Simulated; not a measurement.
**Molecular dynamics of C2H7ClSn (part 1 of 4)**

The run: molecular dynamics of C2H7ClSn. Method and program: RKS B3LYP-D4/def2-SVP.

It belongs to a series of runs on one base structure; here: dynamics from the last frame of an earlier run. Figures and captions count atoms from 1; the log counts them from 0 in places.

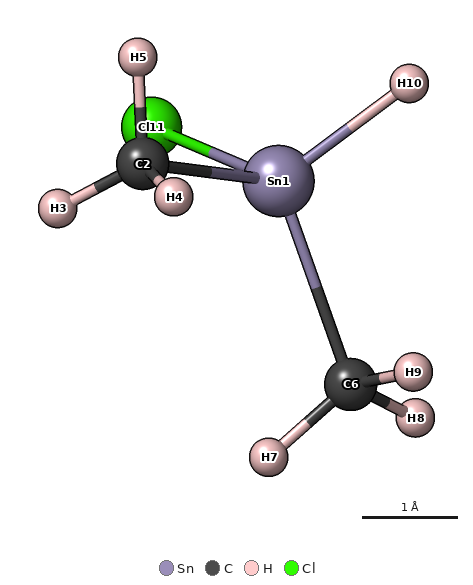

The starting structure (ball-and-stick view, seen at an oblique angle; atoms are numbered from 1 in the order of the input). Sticks mark near contacts. Bond lengths as drawn: Cl–Sn 2.46 Å, C–H 1.06 to 1.16 Å, C–Sn 2.19 to 2.28 Å and H–Sn 1.76 Å.

### Input
```yaml
crystal:
  periodic: [false, false, false]
  atoms:
    - { symbol: Sn, position_ang: [0.056766, 0.11911, 0.026691] }
    - { symbol: C, position_ang: [-0.015306, -0.11366, 2.208048] }
    - { symbol: H, position_ang: [0.185068, -1.173995, 2.346275] }
    - { symbol: H, position_ang: [0.588876, 0.547561, 2.772501] }
    - { symbol: H, position_ang: [-1.079686, 0.191819, 2.391254] }
    - { symbol: C, position_ang: [2.1963, 0.019731, -0.766847] }
    - { symbol: H, position_ang: [2.797819, -0.824694, -0.246233] }
    - { symbol: H, position_ang: [2.493078, 0.081077, -1.790452] }
    - { symbol: H, position_ang: [2.388467, 1.053138, -0.394136] }
    - { symbol: H, position_ang: [-0.591078, 1.706252, -0.357495] }
    - { symbol: Cl, position_ang: [-1.170997, -1.838838, -0.803773] }
basis:
  gaussian: { orbitals: def2-SVP }
hamiltonian:
  xc: b3lyp
  dispersion: d4
md:
  timestep: 0.5
  n_steps: 166
  ensemble: nvt_nose_hoover
  temperature: 3000.0
  initial_velocities: maxwell_boltzmann
  seed: 44042
  nose_hoover: { tau: 300.0, chain_length: 3 }
  masses: [{ species: H, mass: 3.016 }]
```

Launch command:
```bash
dft run input.yaml --threads 4 --pin off --max-ram 5120MiB --backend cpu --events-out ev --progress --plain --runs-dir out
```

### What the program printed
```
Engine: dft, aarch64-unknown-linux-gnu
Functional definition: B3LYP
  parameter a0 = 0.2
  parameter ax = 0.72
  parameter ac = 0.81
  exchange = (1 - a0 - ax)*slater_x + ax*b88_x + a0*exact_x
  correlation = (1 - ac)*vwn_rpa_c + ac*lyp_c
1251 factors; integrals over basis functions are off by at most 3.7e-4 eV
mean field evaluation 1: about -20528.9028 eV, gradient 6.5e1 eV
mean field evaluation 2: about -20517.8720 eV, gradient 8.4e1 eV
mean field evaluation 4: about -20539.5978 eV, gradient 3.7e0 eV
mean field evaluation 8: about -20539.6535 eV, gradient 7.3e-2 eV
mean field -20539.65353823 eV, -754.8183452527 hartree, gradient 2.8e-5 eV, S^2 0.000000; 0 other end points of the search recorded, 0 dependent functions left out
the calculation of the forces begins
reference -20539.65381454 eV, -754.8183554069 hartree; 29, 29 occupied and 78, 78 virtual orbitals, 1251 factors
md step     0: t =     0.00 fs  T =  3000.0 K  F+E_penalty+E_count = -20540.01222899 eV  E_kin = 3.490020 eV  conserved = -20536.52220902 eV  (26 SCF iters)
these checks for a lower state are left out or cut short: starts, cluster_reference, orbital_swaps, neighbouring_geometries, increment
1251 factors; integrals over basis functions are off by at most 3.8e-4 eV
mean field evaluation 16: about -20539.6201 eV, gradient 1.8e0 eV
mean field -20539.64546861 eV, -754.8180486998 hartree, gradient 1.4e-5 eV, S^2 0.000000; 0 other end points of the search recorded, 0 dependent functions left out
the calculation of the forces begins
reference -20539.64574488 eV, -754.8180588524 hartree; 29, 29 occupied and 78, 78 virtual orbitals, 1251 factors
md step     1: t =     0.50 fs  T =  2993.1 K  F+E_penalty+E_count = -20540.00434028 eV  E_kin = 3.481972 eV  conserved = -20536.52236868 eV  (30 SCF iters, 3 dispersion substeps)
[... from here on the SCF iterations and repeated set-up lines of each step are left out, up to the last step ...]
md step     2: t =     1.00 fs  T =  2965.2 K  F+E_penalty+E_count = -20539.97200195 eV  E_kin = 3.449500 eV  conserved = -20536.52250242 eV  (30 SCF iters, 3 dispersion substeps)
md step     3: t =     1.50 fs  T =  2914.9 K  F+E_penalty+E_count = -20539.91356102 eV  E_kin = 3.390985 eV  conserved = -20536.52257614 eV  (30 SCF iters, 3 dispersion substeps)
md step     4: t =     2.00 fs  T =  2841.6 K  F+E_penalty+E_count = -20539.82836130 eV  E_kin = 3.305801 eV  conserved = -20536.52256104 eV  (30 SCF iters, 3 dispersion substeps)
md step     5: t =     2.50 fs  T =  2746.1 K  F+E_penalty+E_count = -20539.71714042 eV  E_kin = 3.194705 eV  conserved = -20536.52243803 eV  (30 SCF iters, 3 dispersion substeps)
md step     6: t =     3.00 fs  T =  2630.4 K  F+E_penalty+E_count = -20539.58229387 eV  E_kin = 3.060100 eV  conserved = -20536.52219989 eV  (30 SCF iters, 3 dispersion substeps)
md step     7: t =     3.50 fs  T =  2498.1 K  F+E_penalty+E_count = -20539.42795363 eV  E_kin = 2.906108 eV  conserved = -20536.52185662 eV  (30 SCF iters, 3 dispersion substeps)
md step     8: t =     4.00 fs  T =  2353.9 K  F+E_penalty+E_count = -20539.25982167 eV  E_kin = 2.738406 eV  conserved = -20536.52143489 eV  (30 SCF iters, 3 dispersion substeps)
md step     9: t =     4.50 fs  T =  2203.8 K  F+E_penalty+E_count = -20539.08474538 eV  E_kin = 2.563797 eV  conserved = -20536.52097717 eV  (30 SCF iters, 3 dispersion substeps)
md step    10: t =     5.00 fs  T =  2054.1 K  F+E_penalty+E_count = -20538.91006678 eV  E_kin = 2.389575 eV  conserved = -20536.52053366 eV  (30 SCF iters, 3 dispersion substeps)
md step    11: t =     5.50 fs  T =  1910.7 K  F+E_penalty+E_count = -20538.74285425 eV  E_kin = 2.222760 eV  conserved = -20536.52015253 eV  (30 SCF iters, 3 dispersion substeps)
md step    12: t =     6.00 fs  T =  1778.8 K  F+E_penalty+E_count = -20538.58916693 eV  E_kin = 2.069375 eV  conserved = -20536.51986983 eV  (29 SCF iters, 3 dispersion substeps)
md step    13: t =     6.50 fs  T =  1662.4 K  F+E_penalty+E_count = -20538.45350696 eV  E_kin = 1.933905 eV  conserved = -20536.51970196 eV  (30 SCF iters, 3 dispersion substeps)
md step    14: t =     7.00 fs  T =  1563.6 K  F+E_penalty+E_count = -20538.33857014 eV  E_kin = 1.819052 eV  conserved = -20536.51964407 eV  (30 SCF iters, 3 dispersion substeps)
md step    15: t =     7.50 fs  T =  1483.5 K  F+E_penalty+E_count = -20538.24532216 eV  E_kin = 1.725804 eV  conserved = -20536.51967366 eV  (30 SCF iters, 3 dispersion substeps)
md step    16: t =     8.00 fs  T =  1421.6 K  F+E_penalty+E_count = -20538.17334529 eV  E_kin = 1.653775 eV  conserved = -20536.51975858 eV  (30 SCF iters, 3 dispersion substeps)
md step    17: t =     8.50 fs  T =  1376.8 K  F+E_penalty+E_count = -20538.12133944 eV  E_kin = 1.601699 eV  conserved = -20536.51986499 eV  (28 SCF iters, 3 dispersion substeps)
md step    18: t =     9.00 fs  T =  1347.8 K  F+E_penalty+E_count = -20538.08765134 eV  E_kin = 1.567951 eV  conserved = -20536.51996456 eV  (30 SCF iters, 3 dispersion substeps)
md step    19: t =     9.50 fs  T =  1333.2 K  F+E_penalty+E_count = -20538.07072203 eV  E_kin = 1.550991 eV  conserved = -20536.52003927 eV  (30 SCF iters, 3 dispersion substeps)
md step    20: t =    10.00 fs  T =  1332.1 K  F+E_penalty+E_count = -20538.06937412 eV  E_kin = 1.549646 eV  conserved = -20536.52008469 eV  (30 SCF iters, 3 dispersion substeps)
md step    21: t =    10.50 fs  T =  1343.7 K  F+E_penalty+E_count = -20538.08288365 eV  E_kin = 1.563181 eV  conserved = -20536.52011326 eV  (30 SCF iters, 3 dispersion substeps)
md step    22: t =    11.00 fs  T =  1367.7 K  F+E_penalty+E_count = -20538.11079627 eV  E_kin = 1.591111 eV  conserved = -20536.52015508 eV  (30 SCF iters, 3 dispersion substeps)
md step    23: t =    11.50 fs  T =  1403.5 K  F+E_penalty+E_count = -20538.15248206 eV  E_kin = 1.632763 eV  conserved = -20536.52025426 eV  (30 SCF iters, 3 dispersion substeps)
md step    24: t =    12.00 fs  T =  1449.8 K  F+E_penalty+E_count = -20538.20649371 eV  E_kin = 1.686643 eV  conserved = -20536.52045778 eV  (30 SCF iters, 3 dispersion substeps)
md step    25: t =    12.50 fs  T =  1504.1 K  F+E_penalty+E_count = -20538.26990523 eV  E_kin = 1.749796 eV  conserved = -20536.52079605 eV  (30 SCF iters, 3 dispersion substeps)
md step    26: t =    13.00 fs  T =  1562.3 K  F+E_penalty+E_count = -20538.33792362 eV  E_kin = 1.817438 eV  conserved = -20536.52125939 eV  (30 SCF iters, 3 dispersion substeps)
md step    27: t =    13.50 fs  T =  1618.8 K  F+E_penalty+E_count = -20538.40411244 eV  E_kin = 1.883202 eV  conserved = -20536.52178063 eV  (30 SCF iters, 3 dispersion substeps)
md step    28: t =    14.00 fs  T =  1667.8 K  F+E_penalty+E_count = -20538.46146021 eV  E_kin = 1.940197 eV  conserved = -20536.52223710 eV  (30 SCF iters, 3 dispersion substeps)
md step    29: t =    14.50 fs  T =  1704.4 K  F+E_penalty+E_count = -20538.50423134 eV  E_kin = 1.982836 eV  conserved = -20536.52248086 eV  (30 SCF iters, 3 dispersion substeps)
md step    30: t =    15.00 fs  T =  1726.9 K  F+E_penalty+E_count = -20538.53011894 eV  E_kin = 2.008925 eV  conserved = -20536.52239717 eV  (30 SCF iters, 3 dispersion substeps)
md step    31: t =    15.50 fs  T =  1737.4 K  F+E_penalty+E_count = -20538.54183935 eV  E_kin = 2.021199 eV  conserved = -20536.52196830 eV  (30 SCF iters, 3 dispersion substeps)
md step    32: t =    16.00 fs  T =  1742.7 K  F+E_penalty+E_count = -20538.54725212 eV  E_kin = 2.027403 eV  conserved = -20536.52130686 eV  (30 SCF iters, 3 dispersion substeps)
md step    33: t =    16.50 fs  T =  1752.3 K  F+E_penalty+E_count = -20538.55756432 eV  E_kin = 2.038531 eV  conserved = -20536.52062561 eV  (30 SCF iters, 3 dispersion substeps)
md step    34: t =    17.00 fs  T =  1775.6 K  F+E_penalty+E_count = -20538.58408929 eV  E_kin = 2.065670 eV  conserved = -20536.52015170 eV  (30 SCF iters, 3 dispersion substeps)
md step    35: t =    17.50 fs  T =  1819.5 K  F+E_penalty+E_count = -20538.63479918 eV  E_kin = 2.116640 eV  conserved = -20536.52004007 eV  (30 SCF iters, 3 dispersion substeps)
md step    36: t =    18.00 fs  T =  1885.6 K  F+E_penalty+E_count = -20538.71191774 eV  E_kin = 2.193617 eV  conserved = -20536.52033918 eV  (27 SCF iters, 3 dispersion substeps)
md step    37: t =    18.50 fs  T =  1970.5 K  F+E_penalty+E_count = -20538.81110220 eV  E_kin = 2.292308 eV  conserved = -20536.52100060 eV  (30 SCF iters, 3 dispersion substeps)
md step    38: t =    19.00 fs  T =  2065.3 K  F+E_penalty+E_count = -20538.92211974 eV  E_kin = 2.402607 eV  conserved = -20536.52190009 eV  (30 SCF iters, 3 dispersion substeps)
md step    39: t =    19.50 fs  T =  2158.0 K  F+E_penalty+E_count = -20539.03074093 eV  E_kin = 2.510466 eV  conserved = -20536.52285600 eV  (30 SCF iters, 3 dispersion substeps)
md step    40: t =    20.00 fs  T =  2235.5 K  F+E_penalty+E_count = -20539.12154010 eV  E_kin = 2.600660 eV  conserved = -20536.52366662 eV  (30 SCF iters, 3 dispersion substeps)
md step    41: t =    20.50 fs  T =  2286.4 K  F+E_penalty+E_count = -20539.18101030 eV  E_kin = 2.659842 eV  conserved = -20536.52417004 eV  (30 SCF iters, 3 dispersion substeps)
md step    42: t =    21.00 fs  T =  2302.9 K  F+E_penalty+E_count = -20539.20011716 eV  E_kin = 2.679050 eV  conserved = -20536.52429061 eV  (30 SCF iters, 3 dispersion substeps)
md step    43: t =    21.50 fs  T =  2282.2 K  F+E_penalty+E_count = -20539.17558784 eV  E_kin = 2.654990 eV  conserved = -20536.52404618 eV  (31 SCF iters, 3 dispersion substeps)
md step    44: t =    22.00 fs  T =  2226.3 K  F+E_penalty+E_count = -20539.10979307 eV  E_kin = 2.589946 eV  conserved = -20536.52352004 eV  (30 SCF iters, 3 dispersion substeps)
md step    45: t =    22.50 fs  T =  2141.0 K  F+E_penalty+E_count = -20539.00960147 eV  E_kin = 2.490675 eV  conserved = -20536.52282173 eV  (30 SCF iters, 3 dispersion substeps)
md step    46: t =    23.00 fs  T =  2034.5 K  F+E_penalty+E_count = -20538.88476960 eV  E_kin = 2.366823 eV  conserved = -20536.52205707 eV  (30 SCF iters, 3 dispersion substeps)
md step    47: t =    23.50 fs  T =  1916.3 K  F+E_penalty+E_count = -20538.74632259 eV  E_kin = 2.229328 eV  conserved = -20536.52131323 eV  (30 SCF iters, 3 dispersion substeps)
md step    48: t =    24.00 fs  T =  1795.7 K  F+E_penalty+E_count = -20538.60517590 eV  E_kin = 2.089040 eV  conserved = -20536.52065474 eV  (30 SCF iters, 3 dispersion substeps)
md step    49: t =    24.50 fs  T =  1681.1 K  F+E_penalty+E_count = -20538.47109140 eV  E_kin = 1.955679 eV  conserved = -20536.52012301 eV  (30 SCF iters, 3 dispersion substeps)
md step    50: t =    25.00 fs  T =  1579.2 K  F+E_penalty+E_count = -20538.35199039 eV  E_kin = 1.837148 eV  conserved = -20536.51973817 eV  (30 SCF iters, 3 dispersion substeps)
md step    51: t =    25.50 fs  T =  1495.0 K  F+E_penalty+E_count = -20538.25361096 eV  E_kin = 1.739184 eV  conserved = -20536.51950147 eV  (30 SCF iters, 3 dispersion substeps)
md step    52: t =    26.00 fs  T =  1431.5 K  F+E_penalty+E_count = -20538.17946958 eV  E_kin = 1.665320 eV  conserved = -20536.51939859 eV  (30 SCF iters, 3 dispersion substeps)
md step    53: t =    26.50 fs  T =  1390.0 K  F+E_penalty+E_count = -20538.13106144 eV  E_kin = 1.617078 eV  conserved = -20536.51940543 eV  (30 SCF iters, 3 dispersion substeps)
md step    54: t =    27.00 fs  T =  1370.5 K  F+E_penalty+E_count = -20538.10821083 eV  E_kin = 1.594312 eV  conserved = -20536.51949525 eV  (27 SCF iters, 3 dispersion substeps)
md step    55: t =    27.50 fs  T =  1371.6 K  F+E_penalty+E_count = -20538.10946800 eV  E_kin = 1.595598 eV  conserved = -20536.51964491 eV  (30 SCF iters, 3 dispersion substeps)
md step    56: t =    28.00 fs  T =  1391.3 K  F+E_penalty+E_count = -20538.13245423 eV  E_kin = 1.618574 eV  conserved = -20536.51983943 eV  (30 SCF iters, 3 dispersion substeps)
md step    57: t =    28.50 fs  T =  1427.1 K  F+E_penalty+E_count = -20538.17408577 eV  E_kin = 1.660165 eV  conserved = -20536.52007360 eV  (30 SCF iters, 3 dispersion substeps)
md step    58: t =    29.00 fs  T =  1475.6 K  F+E_penalty+E_count = -20538.23065908 eV  E_kin = 1.716665 eV  conserved = -20536.52035049 eV  (30 SCF iters, 3 dispersion substeps)
md step    59: t =    29.50 fs  T =  1533.3 K  F+E_penalty+E_count = -20538.29782600 eV  E_kin = 1.783719 eV  conserved = -20536.52067891 eV  (30 SCF iters, 3 dispersion substeps)
md step    60: t =    30.00 fs  T =  1595.6 K  F+E_penalty+E_count = -20538.37050633 eV  E_kin = 1.856239 eV  conserved = -20536.52106958 eV  (30 SCF iters, 3 dispersion substeps)
md step    61: t =    30.50 fs  T =  1657.6 K  F+E_penalty+E_count = -20538.44279708 eV  E_kin = 1.928315 eV  conserved = -20536.52152796 eV  (31 SCF iters, 3 dispersion substeps)
md step    62: t =    31.00 fs  T =  1713.4 K  F+E_penalty+E_count = -20538.50797419 eV  E_kin = 1.993233 eV  conserved = -20536.52204438 eV  (30 SCF iters, 3 dispersion substeps)
md step    63: t =    31.50 fs  T =  1756.8 K  F+E_penalty+E_count = -20538.55873481 eV  E_kin = 2.043729 eV  conserved = -20536.52257956 eV  (30 SCF iters, 3 dispersion substeps)
md step    64: t =    32.00 fs  T =  1781.7 K  F+E_penalty+E_count = -20538.58788947 eV  E_kin = 2.072695 eV  conserved = -20536.52304799 eV  (30 SCF iters, 3 dispersion substeps)
md step    65: t =    32.50 fs  T =  1783.3 K  F+E_penalty+E_count = -20538.58972329 eV  E_kin = 2.074553 eV  conserved = -20536.52331136 eV  (30 SCF iters, 3 dispersion substeps)
md step    66: t =    33.00 fs  T =  1759.8 K  F+E_penalty+E_count = -20538.56207510 eV  E_kin = 2.047303 eV  conserved = -20536.52320260 eV  (30 SCF iters, 3 dispersion substeps)
md step    67: t =    33.50 fs  T =  1714.8 K  F+E_penalty+E_count = -20538.50873207 eV  E_kin = 1.994858 eV  conserved = -20536.52259402 eV  (30 SCF iters, 3 dispersion substeps)
md step    68: t =    34.00 fs  T =  1657.8 K  F+E_penalty+E_count = -20538.44108620 eV  E_kin = 1.928587 eV  conserved = -20536.52150430 eV  (30 SCF iters, 3 dispersion substeps)
md step    69: t =    34.50 fs  T =  1604.5 K  F+E_penalty+E_count = -20538.37751737 eV  E_kin = 1.866623 eV  conserved = -20536.52018023 eV  (30 SCF iters, 3 dispersion substeps)
md step    70: t =    35.00 fs  T =  1573.0 K  F+E_penalty+E_count = -20538.33943058 eV  E_kin = 1.829939 eV  conserved = -20536.51905512 eV  (30 SCF iters, 3 dispersion substeps)
md step    71: t =    35.50 fs  T =  1578.2 K  F+E_penalty+E_count = -20538.34467983 eV  E_kin = 1.835973 eV  conserved = -20536.51855172 eV  (30 SCF iters, 3 dispersion substeps)
md step    72: t =    36.00 fs  T =  1626.8 K  F+E_penalty+E_count = -20538.40126462 eV  E_kin = 1.892550 eV  conserved = -20536.51885006 eV  (28 SCF iters, 3 dispersion substeps)
md step    73: t =    36.50 fs  T =  1715.1 K  F+E_penalty+E_count = -20538.50462250 eV  E_kin = 1.995260 eV  conserved = -20536.51980506 eV  (30 SCF iters, 3 dispersion substeps)
md step    74: t =    37.00 fs  T =  1830.4 K  F+E_penalty+E_count = -20538.63971825 eV  E_kin = 2.129426 eV  conserved = -20536.52106704 eV  (30 SCF iters, 3 dispersion substeps)
md step    75: t =    37.50 fs  T =  1955.7 K  F+E_penalty+E_count = -20538.78627546 eV  E_kin = 2.275136 eV  conserved = -20536.52227287 eV  (30 SCF iters, 3 dispersion substeps)
md step    76: t =    38.00 fs  T =  2074.0 K  F+E_penalty+E_count = -20538.92439647 eV  E_kin = 2.412752 eV  conserved = -20536.52316484 eV  (30 SCF iters, 3 dispersion substeps)
md step    77: t =    38.50 fs  T =  2172.2 K  F+E_penalty+E_count = -20539.03869816 eV  E_kin = 2.527009 eV  conserved = -20536.52362184 eV  (30 SCF iters, 3 dispersion substeps)
md step    78: t =    39.00 fs  T =  2242.8 K  F+E_penalty+E_count = -20539.12037228 eV  E_kin = 2.609089 eV  conserved = -20536.52364737 eV  (30 SCF iters, 3 dispersion substeps)
md step    79: t =    39.50 fs  T =  2283.7 K  F+E_penalty+E_count = -20539.16728852 eV  E_kin = 2.656756 eV  conserved = -20536.52334422 eV  (30 SCF iters, 3 dispersion substeps)
md step    80: t =    40.00 fs  T =  2297.6 K  F+E_penalty+E_count = -20539.18254781 eV  E_kin = 2.672944 eV  conserved = -20536.52287143 eV  (30 SCF iters, 3 dispersion substeps)
md step    81: t =    40.50 fs  T =  2289.5 K  F+E_penalty+E_count = -20539.17215600 eV  E_kin = 2.663498 eV  conserved = -20536.52238599 eV  (30 SCF iters, 3 dispersion substeps)
md step    82: t =    41.00 fs  T =  2264.9 K  F+E_penalty+E_count = -20539.14267561 eV  E_kin = 2.634869 eV  conserved = -20536.52199493 eV  (30 SCF iters, 3 dispersion substeps)
md step    83: t =    41.50 fs  T =  2228.5 K  F+E_penalty+E_count = -20539.09958572 eV  E_kin = 2.592498 eV  conserved = -20536.52173340 eV  (30 SCF iters, 3 dispersion substeps)
md step    84: t =    42.00 fs  T =  2183.5 K  F+E_penalty+E_count = -20539.04668086 eV  E_kin = 2.540206 eV  conserved = -20536.52157491 eV  (30 SCF iters, 3 dispersion substeps)
md step    85: t =    42.50 fs  T =  2132.2 K  F+E_penalty+E_count = -20538.98636749 eV  E_kin = 2.480450 eV  conserved = -20536.52146415 eV  (30 SCF iters, 3 dispersion substeps)
md step    86: t =    43.00 fs  T =  2076.0 K  F+E_penalty+E_count = -20538.92040953 eV  E_kin = 2.415048 eV  conserved = -20536.52134883 eV  (30 SCF iters, 3 dispersion substeps)
md step    87: t =    43.50 fs  T =  2016.5 K  F+E_penalty+E_count = -20538.85066148 eV  E_kin = 2.345884 eV  conserved = -20536.52119766 eV  (30 SCF iters, 3 dispersion substeps)
md step    88: t =    44.00 fs  T =  1955.9 K  F+E_penalty+E_count = -20538.77951121 eV  E_kin = 2.275350 eV  conserved = -20536.52100483 eV  (30 SCF iters, 3 dispersion substeps)
md step    89: t =    44.50 fs  T =  1896.6 K  F+E_penalty+E_count = -20538.70996683 eV  E_kin = 2.206444 eV  conserved = -20536.52078232 eV  (30 SCF iters, 3 dispersion substeps)
```

Run time: the B3LYP-D4/def2-SVP dynamics run behind this (11 atoms in its input) took 4.3 min (wall time) on 4 threads of Arm Neoverse V2, with a peak memory of 0.26 GiB. The host was shared, so the time is rough. The program was a development build.
